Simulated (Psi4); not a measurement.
# BPH6 (B(PH3)H3): a chain of runs, part 2 of 2

Psi4 1.11. The steps go on from the part before.

## 4. The doublet cation: a structure relaxation at UPBEh-3c/def2-mSVP (density fitting) (run 3)

Contents of calc.inp:

```
memory 1.6 GB

molecule system {
  1 2
  B
  P 1 1.940794
  H 2 1.402553 1 118.14511
  H 2 1.402546 3 99.56982 1 129.22846
  H 2 1.402555 4 99.56677 3 -101.49702
  H 1 1.204945 2 104.33229 4 -59.98206
  H 1 1.204903 6 114.06955 2 113.24428
  H 1 1.204922 7 114.07643 6 -133.52923
  symmetry c1
}

set {
  reference uks
}

opt('pbeh-3c')
```

Run with:

```bash
$ psi4 -i calc.inp -o calc.out -n 1
```

calc.out:

```text
Psi4 1.11 release

gradient() will perform analytic gradient computation.

   => Loading Basis Set <=

    Name: DEF2-MSVP
    Role: ORBITAL
    Keyword: BASIS

   => PBEH3C: Empirical Dispersion <=

        s6 =       1.000000
        s8 =       0.000000
        a1 =       0.486000
        a2 =       4.500000

         ---------------------------------------------------------
                                   SCF
                              UKS Reference
                        1 Threads,   1525 MiB Core
         ---------------------------------------------------------

  ==> Geometry <==

    Molecular point group: c1
    Full point group: C1

    Geometry (in Angstrom), charge = 1, multiplicity = 2:

       Center              X                  Y                   Z               Mass
    ------------   -----------------  -----------------  -----------------  -----------------
         B            0.000024822589     0.000000998495    -1.396607383070    11.009305360000
         P            0.000024822589     0.000000998495     0.544186616930    30.973761998420
         H            0.000024822589    -1.236708183065     1.205779632351     1.007825032230
[... 4 lines of this table left out ...]
         H           -0.000209033181     1.167323156572    -1.695264294356     1.007825032230

  Running in c1 symmetry.

  Rotational constants: A =      1.92790  B =      0.35045  C =      0.35044 [cm^-1]
  Rotational constants: A =  57796.88202  B =  10506.10665  C =  10506.01714 [MHz]
  Nuclear repulsion =   59.158291173742704

  Charge       = 1
  Multiplicity = 2
  Electrons    = 25
  Nalpha       = 13
  Nbeta        = 12

  ==> Algorithm <==

  SCF Algorithm Type is DF.
  DIIS enabled.
  MOM disabled.
  Fractional occupation disabled.
  Guess Type is SAD.
  Energy threshold   = 1.00e-08
  Density threshold  = 1.00e-08
  Integral threshold = 1.00e-12

  ==> Primary Basis <==

  Basis Set: DEF2-MSVP
    Blend: DEF2-MSVP
    Number of shells: 27
    Number of basis functions: 45
    Number of Cartesian functions: 47
    Spherical Harmonics?: true
    Max angular momentum: 2

  ==> DFT Potential <==

   => LibXC <=

    Version 7.1.2

   => Composite Functional: PBEH3C <=

    PBE Hybrid based 3C composite method with a small basis set, gCP and D3(BJ)

    Deriv               =              1
    GGA                 =           TRUE
    Meta                =          FALSE

    Exchange Hybrid     =           TRUE
    MP2 Hybrid          =          FALSE

   => Exchange Functionals <=

    0.5800     XC_GGA_X_PBE

   => Exact (HF) Exchange <=

    0.4200               HF

   => Correlation Functionals <=

    1.0000     XC_GGA_C_PBE

   => LibXC Density Thresholds  <==

    XC_GGA_C_PBE:  1.00E-12
    XC_GGA_X_PBE:  1.00E-15

   => Molecular Quadrature <=

    Radial Scheme          =       TREUTLER
    Pruning Scheme         =           NONE
    Nuclear Scheme         =       TREUTLER

    Blocking Scheme        =         OCTREE
    BS radius alpha        =              1
    Pruning alpha          =              1
    Radial Points          =             75
    Spherical Points       =            302
    Total Points           =         173294
    Total Blocks           =           1364
    Max Points             =            256
    Max Functions          =             45
    Weights Tolerance      =       1.00E-15

   => Loading Basis Set <=

    Name: (DEF2-MSVP AUX)
    Role: JKFIT
    Keyword: DF_BASIS_SCF

  ==> Integral Setup <==

  DFHelper Memory: AOs need 0.006 GiB; user supplied 0.916 GiB.
  SCF_SUBTYPE=INCORE selected. In-core MEM_DF algorithm will be used.
  Using in-core AOs.

  ==> MemDFJK: Density-Fitted J/K Matrices <==

    J tasked:                   Yes
    K tasked:                   Yes
    wK tasked:                   No
    Memory [MiB]:               938
    Algorithm:                 Core
    Schwarz Cutoff:           1E-12
    Mask sparsity (%):       0.1975
    Fitting Condition:        1E-10

   => Auxiliary Basis Set <=

  Basis Set: (DEF2-MSVP AUX)
    Blend: DEF2-UNIVERSAL-JKFIT
    Number of shells: 99
    Number of basis functions: 311
    Number of Cartesian functions: 364
    Spherical Harmonics?: true
    Max angular momentum: 4

  Cached 100.0% of DFT collocation blocks in 0.201 [GiB].

  Minimum eigenvalue in the overlap matrix is 5.9398851539E-03.
  Reciprocal condition number of the overlap matrix is 1.3412311454E-03.
    Using symmetric orthogonalization.

  ==> Pre-Iterations <==

  SCF Guess: Superposition of Atomic Densities via on-the-fly atomic UHF (no occupation information).

   -------------------------
    Irrep   Nso     Nmo
   -------------------------
     A         45      45
   -------------------------
    Total      45      45
   -------------------------

  ==> Iterations <==

                           Total Energy        Delta E     RMS |[F,P]|

[... 2 lines left out ...]
   @DF-UKS iter   2:  -368.82028988886395   -3.78444e-02   6.80147e-03 DIIS/ADIIS
[... 6 lines left out ...]
   @DF-UKS iter   9:  -368.89941970558158   -5.77389e-06   1.85738e-05 DIIS
[... 6 lines left out ...]
   @DF-UKS iter  16:  -368.89955193773682   -6.58540e-06   5.69233e-06 DIIS
[... 6 lines left out ...]
   @DF-UKS iter  23:  -368.89955667389023   -9.94760e-12   5.21842e-09 DIIS
[... 49 lines left out ...]
    Final Occupation by Irrep:
[... 15 lines left out ...]
    VV10 Nonlocal Energy =                  0.0000000000000000
[... 150 lines left out ...]
	Measures of convergence in internal coordinates in au.
[... 140 lines left out ...]
   @DF-UKS iter   2:  -368.92907832486861   -2.41127e-04   1.86963e-04 DIIS/ADIIS
[... 6 lines left out ...]
   @DF-UKS iter   9:  -368.92915144551040   -4.84658e-09   2.16323e-07 DIIS
[... 14 lines left out ...]
   @Spin Contamination Metric:   6.853236925E-03
[... 16 lines left out ...]
    Nuclear Repulsion Energy =             58.2177116119049032
[... 29 lines left out ...]
 Dipole X            :         -0.0469338           -0.1283086           -0.1752424
[... 101 lines left out ...]
	  Convergence Criteria     1.00e-06 *    3.00e-04 *             o    1.20e-03 *             o
[... 115 lines left out ...]
   @DF-UKS iter   4:  -368.94495512625940   -4.51053e-06   1.26713e-05 DIIS
[... 6 lines left out ...]
   @DF-UKS iter  11:  -368.94495612757436   -2.44427e-12   5.89075e-09 DIIS
[... 15 lines left out ...]
    Final Occupation by Irrep:
[... 15 lines left out ...]
    VV10 Nonlocal Energy =                  0.0000000000000000
[... 119 lines left out ...]
	Measures of convergence in internal coordinates in au.
[... 103 lines left out ...]
   @DF-UKS iter   2:  -368.94687706609693   -5.13785e-05   7.39411e-05 DIIS
[... 6 lines left out ...]
   @DF-UKS iter   9:  -368.94688946801193   -6.37215e-11   2.62243e-08 DIIS
[... 14 lines left out ...]
   @S   Expected:                5.000000000E-01
[... 16 lines left out ...]
    DFT Exchange-Correlation Energy =     -16.9471161670110995
[... 71 lines left out ...]
    Weights Tolerance      =       1.00E-15
[... 151 lines left out ...]
   @DF-UKS iter   0:  -368.95236924839605   -3.68952e+02   3.50879e-04
[... 6 lines left out ...]
   @DF-UKS iter   7:  -368.94715297132450   -1.08616e-09   1.49927e-07 DIIS
[... 14 lines left out ...]
   @S^2 Observed:                7.547945103E-01
[... 16 lines left out ...]
    Two-Electron Energy =                 207.2879035193718096
[... 29 lines left out ...]
 Dipole Z            :          1.4095944           -1.5001807           -0.0905863
[... 192 lines left out ...]
                           Total Energy        Delta E     RMS |[F,P]|
[... 7 lines left out ...]
   @DF-UKS iter   6:  -368.94721992222054   -1.64300e-09   1.62402e-07 DIIS
[... 14 lines left out ...]
   @S^2 Observed:                7.546979202E-01
[... 16 lines left out ...]
    Two-Electron Energy =                 207.3469044828073606
[... 29 lines left out ...]
 Dipole Z            :          1.3980519           -1.4930401           -0.0949882
[... 192 lines left out ...]
                           Total Energy        Delta E     RMS |[F,P]|
[... 7 lines left out ...]
   @DF-UKS iter   6:  -368.94723897769535   -6.69104e-10   1.23195e-07 DIIS
[... 14 lines left out ...]
   @S^2 Observed:                7.547123570E-01
[... 16 lines left out ...]
    Two-Electron Energy =                 207.3384326008201413
[... 29 lines left out ...]
 Dipole Z            :          1.3993982           -1.4954052           -0.0960070
[... 192 lines left out ...]
                           Total Energy        Delta E     RMS |[F,P]|
[... 7 lines left out ...]
   @DF-UKS iter   6:  -368.94724923502093   -1.25328e-09   1.51348e-07 DIIS
[... 14 lines left out ...]
   @S^2 Observed:                7.547503289E-01
[... 16 lines left out ...]
    Two-Electron Energy =                 207.3199252943622071
[... 29 lines left out ...]
 Dipole Z            :          1.4040661           -1.5008863           -0.0968202
[... 192 lines left out ...]
                           Total Energy        Delta E     RMS |[F,P]|
[... 7 lines left out ...]
   @DF-UKS iter   6:  -368.94724948765071   -1.18234e-11   1.55742e-08 DIIS
[... 14 lines left out ...]
   @S   Observed:                5.000000000E-01
[... 35 lines left out ...]
    Final Occupation by Irrep:
              A
    DOCC [    12 ]
    SOCC [     1 ]
    NA   [    13 ]
    NB   [    12 ]

  @DF-UKS Final Energy:  -368.94724948765196

   => Energetics <=

    Nuclear Repulsion Energy =             58.7683789230349163
    One-Electron Energy =                -618.0886445651350414
    Two-Electron Energy =                 207.3203489142735805
    DFT Exchange-Correlation Energy =     -16.9506391345185214
    Empirical Dispersion Energy =           0.0033063746930663
    VV10 Nonlocal Energy =                  0.0000000000000000
    Total Energy =                       -368.9472494876519590

  UHF NO Occupations:
  HONO-2 :   11  A 1.9996315
  HONO-1 :   12  A 1.9983495
  HONO-0 :   13  A 1.0000000
  LUNO+0 :   14  A 0.0016505
  LUNO+1 :   15  A 0.0003685
  LUNO+2 :   16  A 0.0003239
  LUNO+3 :   17  A 0.0000278

Computation Completed

Properties will be evaluated at   0.000000,   0.000000,   0.000000 [a0]

Properties computed using the SCF density matrix

 Multipole Moments:

 ------------------------------------------------------------------------------------
     Multipole            Electronic (a.u.)      Nuclear  (a.u.)        Total (a.u.)
 ------------------------------------------------------------------------------------

 L = 1.  Multiply by 2.5417464519 to convert [e a0] to [Debye]
 Dipole X            :          0.1953203           -0.3665099           -0.1711896
 Dipole Y            :          0.1070963           -0.1982984           -0.0912021
 Dipole Z            :          1.4044965           -1.5015407           -0.0970442
 Magnitude           :                                                    0.2168900

 ------------------------------------------------------------------------------------

	total time  =          3 seconds =       0.05 minutes

         ------------------------------------------------------------
                                   SCF GRAD
         ------------------------------------------------------------

  ==> Geometry <==

    Molecular point group: c1
    Full point group: C1

    Geometry (in Angstrom), charge = 1, multiplicity = 2:

       Center              X                  Y                   Z               Mass
    ------------   -----------------  -----------------  -----------------  -----------------
         B            0.008955432036     0.004845292293    -1.361744371936    11.009305360000
         P            0.008955432036     0.004845292293     0.563221513412    30.973761998420
         H            0.008955432036    -1.267643323900     1.140778695371     1.007825032230
[... 4 lines of this table left out ...]
         H           -0.349879777152     1.070584398979    -1.800765976053     1.007825032230

  Nuclear repulsion =   58.768378923034916

   => Molecular Quadrature <=

    Radial Scheme          =       TREUTLER
    Pruning Scheme         =           NONE
    Nuclear Scheme         =       TREUTLER

    Blocking Scheme        =         OCTREE
    BS radius alpha        =              1
    Pruning alpha          =              1
    Radial Points          =             75
    Spherical Points       =            302
    Total Points           =         173377
    Total Blocks           =           1358
    Max Points             =            256
    Max Functions          =             45
    Weights Tolerance      =       1.00E-15

  -Total Gradient:
     Atom            X                  Y                   Z
    ------   -----------------  -----------------  -----------------
       1       -0.000102815218     0.000017129009     0.000009774886
       2        0.000041454410     0.000009468183    -0.000015140688
       3        0.000001307972    -0.000005272493    -0.000007442464
[... 4 lines of this table left out ...]
       8        0.000022929579     0.000001956058     0.000003213723

	total time  =          1 seconds =       0.02 minutes

    			-----------------------------------------

    			 OPTKING 3.0: for geometry optimizations

    			        with contributions from

    			-----------------------------------------

	                            ===> Fragment 1 <==

	 Z (Atomic Numbers)          Masses                          Geom
	       5.000000            11.009305          0.01692331  0.00915628 -2.57332392
	      15.000000            30.973762          0.01692331  0.00915628  1.06433441
	       1.000000             1.007825          0.01692331 -2.39549871  2.15575930
[... 4 lines of this table left out ...]
	       1.000000             1.007825         -0.66117696  2.02311131 -3.40295451

	 - Coordinate -           - BOHR/RAD -       - ANG/DEG -
	 R(1,2)           =         3.637658           1.924966
	 R(1,6)           =         2.383157           1.261113
	 R(1,7)           =         2.280727           1.206909
[... 24 lines of this table left out ...]
	 D(5,2,1,8)       =        -1.395842         -79.975849

	        --- Internal Coordinate Step in ANG or DEG, aJ/ANG or AJ/DEG ---
	-------------------------------------------------------------------------------
	           Coordinate      Previous         Force          Change          New
	           ----------      --------        ------          ------        ------
	               R(1,2)       1.92497        0.00013        0.00006       1.92502
	               R(1,6)       1.26111        0.00038        0.00017       1.26128
	               R(1,7)       1.20691       -0.00009       -0.00004       1.20687
[... 24 lines of this table left out ...]
	           D(5,2,1,8)     -79.97585       -0.00000       -0.02293     -79.99878
	-------------------------------------------------------------------------------

	                                 ==> Convergence Check <==

	Measures of convergence in internal coordinates in au.

	Criteria marked as inactive (o), active & met (*), and active & unmet ( ).

	----------------------------------------------------------------------------------------------
	   Step    Total Energy     Delta E     Max Force     RMS Force      Max Disp      RMS Disp
	----------------------------------------------------------------------------------------------
	  Convergence Criteria     1.00e-06 *    3.00e-04 *             o    1.20e-03 *             o
	----------------------------------------------------------------------------------------------
	     9    -368.94724949   -2.52e-07 *    4.62e-05 *    1.74e-05 o    5.72e-04 *    2.58e-04 o  ~
	----------------------------------------------------------------------------------------------

Next Geometry in Ang
	Fragment 1 (Ang)

	    B   0.0091743278   0.0048560411  -1.3617677716
	    P   0.0087658199   0.0047454036   0.5632563274
	    H   0.0088840034  -1.2676582745   1.1409839035
[... 4 lines of this table left out ...]
	    H  -0.3499433933   1.0705070513  -1.8008028419

    Final optimized geometry and variables:
    Molecular point group: c1
    Full point group: C1

    Geometry (in Angstrom), charge = 1, multiplicity = 2:

    B
    P             1    1.924966
    H             2    1.397426      1  114.412350
    H             2    1.397421      3  106.086030      1  127.135648
    H             2    1.397835      4  105.202433      3 -111.169788
    H             1    1.261113      2  129.954823      4  -61.258375
    H             1    1.206909      6   83.859257      2  112.790926
    H             1    1.207188      7  133.011362      6  -75.395012

    Psi4 run time: 0:01:01.02

[set-up sections that repeat, and orbital energies of the middle runs, are left out above]
```

On the terminal:

```text
Optimizer: Optimization complete!
```

Run time: 62 s. Hardware: 1 thread of AMD EPYC 7B13 (Zen 3), shared host; peak memory 0.47 GiB.

Steps, from the record of the run:

```tsv
step	energy from the first frame kept (eV)	largest force (eV/Å)
0	0.0000	4.3641
1	-0.8053	2.0950
2	-1.2354	0.4606
3	-1.2880	0.2774
4	-1.2952	0.0880
5	-1.2970	0.0935
6	-1.2975	0.0649
7	-1.2978	0.0136
8	-1.2978	0.0054
```

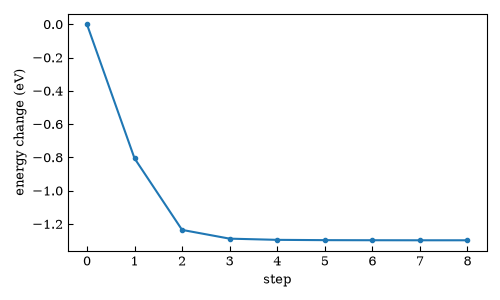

Energy along the run.

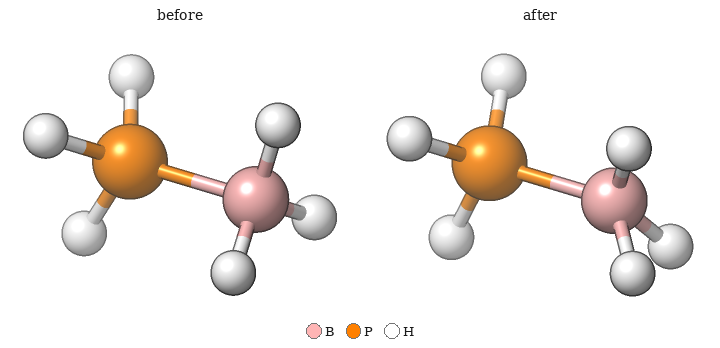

Before and after, at one scale.

After the run. Bond lengths: B1–P2 1.925 Å, P2–H3 1.397 Å, P2–H4 1.397 Å, P2–H5 1.398 Å, B1–H6 1.261 Å, B1–H7 1.207 Å, B1–H8 1.207 Å. Some angles: B1–P2–H3 114.4°, B1–P2–H4 114.4°, B1–P2–H5 110.7°, P2–B1–H6 130.0°, P2–B1–H7 111.3°, P2–B1–H8 111.3°, H3–P2–H4 106.1°, H3–P2–H5 105.2°, H4–P2–H5 105.2°, H6–B1–H7 83.9°.

## 5. The energy at PBEh-3c/def2-mSVP (density fitting) (run 4)

Contents of bh6p.py:

```python
import psi4

psi4.set_memory('1600 MB')
psi4.set_num_threads(1)
psi4.core.set_output_file('output.dat', False)

m = psi4.geometry("""
0 1
B     -0.015170     0.010312    -1.091509
P     -0.008456    -0.005455     0.833381
H      0.692709     1.053006     1.417185
H      0.510132    -1.172779     1.400130
H     -1.310027     0.097518     1.332633
H      0.945337    -0.063673    -1.905363
H     -0.123257     1.132954    -1.521184
H     -0.302439    -1.073682    -1.538425
""")

options = {'reference': 'rks'}
psi4.set_options(options)

E, wfn = psi4.energy("pbeh-3c", return_wfn=True)
print('E =', round(E, 9))
```

Run with:

```bash
$ python bh6p.py
```

output.dat, cut to the lines that bear on the results:

```text
[...]
  Running in c1 symmetry.
[...]
  Nuclear repulsion =   58.768378573870663
[...]
  Multiplicity = 1
[...]
  Nalpha       = 13
  Nbeta        = 13
[...]
    Number of basis functions: 45
[...]
   @DF-RKS iter   1:  -369.12515008184926   -2.44229e-01   9.37552e-03 ADIIS/DIIS
[...]
   @DF-RKS iter   7:  -369.25801480965742   -5.19643e-08   8.10902e-07 DIIS
[...]
    Orbital Energies [Eh]
    ---------------------
    Doubly Occupied:
       1A    -77.801013     2A     -6.891089     3A     -6.880678
       4A     -4.972071     5A     -4.971760     6A     -4.968724
       7A     -0.788912     8A     -0.564133     9A     -0.513658
      10A     -0.510468    11A     -0.400762    12A     -0.365521
      13A     -0.250248
[...]
  @DF-RKS Final Energy:  -369.25801480965742
   => Energetics <=
    Nuclear Repulsion Energy =             58.7683785738706632
    One-Electron Energy =                -624.2929375314398612
    Two-Electron Energy =                 213.3990596846774679
    DFT Exchange-Correlation Energy =     -17.1358219083756467
    Empirical Dispersion Energy =           0.0033063716099336
    VV10 Nonlocal Energy =                  0.0000000000000000
    Total Energy =                       -369.2580148096574248
[...]
 Multipole Moments:
 ------------------------------------------------------------------------------------
     Multipole            Electronic (a.u.)      Nuclear  (a.u.)        Total (a.u.)
 ------------------------------------------------------------------------------------
 L = 1.  Multiply by 2.5417464519 to convert [e a0] to [Debye]
 Dipole X            :         -0.3842210            0.4099453            0.0257243
 Dipole Y            :          0.0058219           -0.0233769           -0.0175550
 Dipole Z            :          3.4046062           -1.5032232            1.9013831
 Magnitude           :                                                    1.9016381
[...]
```

Standard output:

```text
E = -369.25801481
```

Run time: 6.3 s. Hardware: 1 thread of AMD EPYC 7B13 (Zen 3), shared host; peak memory 0.42 GiB.

## 6. Outcome

This closing draws on all 2 parts.

| quantity | value |
| --- | --- |
| run 1, PBEh-3c/def2-mSVP: total energy at the end | -369.31186 Eh |
| run 1, PBEh-3c/def2-mSVP: dipole moment | 4.41 D |
| run 1, PBEh-3c/def2-mSVP: HOMO energy | -9.47 eV |
| run 1, PBEh-3c/def2-mSVP: LUMO energy | 1.42 eV |
| run 1, PBEh-3c/def2-mSVP: HOMO–LUMO gap | 10.89 eV |
| doublet cation, run 2: total energy | -368.89956 Eh |
| doublet cation, run 2: HOMO energy (highest over α and β) | -16.65 eV |
| doublet cation, run 2: LUMO energy (lowest over α and β) | -12.92 eV |
| doublet cation, run 2: ⟨S²⟩ | 0.758 |
| doublet cation, run 3: total energy at the end | -368.94725 Eh |
| doublet cation, run 3: HOMO energy (highest over α and β) | -15.36 eV |
| doublet cation, run 3: LUMO energy (lowest over α and β) | -10.07 eV |
| doublet cation, run 3: ⟨S²⟩ | 0.755 |
| run 4, PBEh-3c/def2-mSVP: total energy | -369.25801 Eh |
| run 4, PBEh-3c/def2-mSVP: dipole moment | 4.83 D |
| run 4, PBEh-3c/def2-mSVP: HOMO energy | -6.81 eV |
| run 4, PBEh-3c/def2-mSVP: LUMO energy | 1.19 eV |
| run 4, PBEh-3c/def2-mSVP: HOMO–LUMO gap | 8.00 eV |
| adiabatic ionisation energy (to the doublet cation, no zero-point term) | 9.921 eV |

In words: The adiabatic ionisation energy (to the doublet cation, no zero-point term) is 9.92 eV (229 kcal/mol). The optimisation (run 1, PBEh-3c/def2-mSVP) took 6 steps and changed the energy by -0.048 eV. The optimisation (doublet cation, run 3) took 9 steps and changed the energy by -1.298 eV.
